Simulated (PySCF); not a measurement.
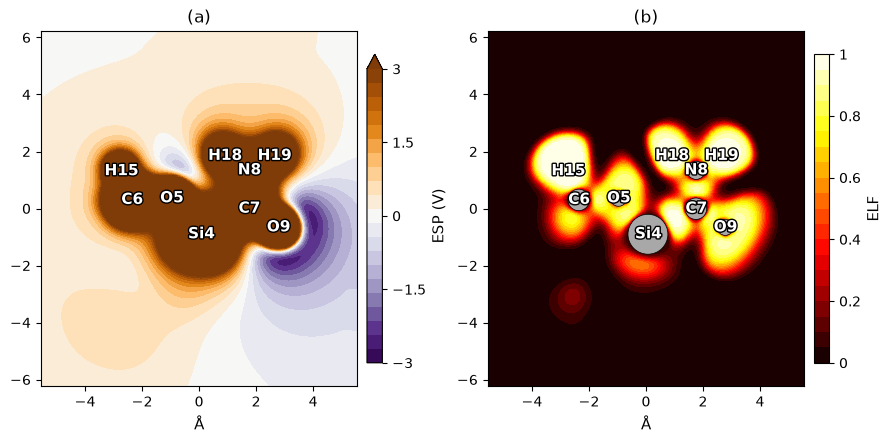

*C3H10N2O2Si2. (a) electrostatic potential; (b) electron localisation function on the plane of atoms C7, N8 and H19. Grey discs cover the atomic cores in the ELF map.*

Geometry: GFN2-xTB.

Theory: PBE0/pcSseg-1, SCF density, gas phase, non-relativistic in PySCF 2.14.0.

| atom | x (Å) | y (Å) | z (Å) |
| --- | --- | --- | --- |
| C | 2.8595 | -1.6283 | 1.0880 |
| N | 2.1520 | -0.9730 | 0.2931 |
| Si | 1.6732 | 0.6742 | 0.1320 |
| Si | -0.5998 | 0.6138 | 0.5426 |
| O | -1.3718 | -0.5512 | -0.3054 |
| C | -1.0695 | -1.9177 | -0.3107 |
| C | -1.4632 | 2.1844 | -0.1108 |
| N | -2.3839 | 2.0490 | -1.0849 |
| O | -1.1524 | 3.2727 | 0.3413 |
| H | 3.4225 | -1.1974 | 1.9193 |
| H | 2.9445 | -2.7061 | 0.9659 |
| H | 2.4005 | 1.6555 | 0.9501 |
| H | 2.0366 | 0.8882 | -1.2752 |
| H | -0.9564 | 0.4841 | 1.9696 |
| H | -1.5782 | -2.3755 | -1.1594 |
| H | 0.0073 | -2.0715 | -0.3983 |
| H | -1.4179 | -2.3836 | 0.6135 |
| H | -2.6429 | 1.1340 | -1.4059 |
| H | -2.8701 | 2.8577 | -1.4426 |

Q: Describe what can be read from this map.

A:
- The plane passes through Si, O, C, N and H nuclei.
- C–O (1.22 Å): the ELF peaks at about 0.85 between the atoms (a multiple bond).
- Si–O (1.63 Å): the ELF peaks at about 0.85 between the atoms: a polar covalent bond.
- C–Si (1.91 Å): the ELF peaks at about 1 between the atoms; localised, covalent bonding.
- N–H (1.00 Å): the ELF climbs to about 1 towards the hydrogen, as it does in any bond to H; an ordinary covalent bond to hydrogen.
- The ELF also peaks beside O9 and O5, away from the bonds: lone-pair regions.
- Outside the dense part of the molecule the potential is most negative (−2.6 V) near O9.

The PBE0/pcSseg-1 NMR shielding run behind this (19 atoms in its input) needed 98 s (wall time) on one thread of Arm Neoverse N1, with a peak memory of 1 GiB. The host was shared, so the time is rough.
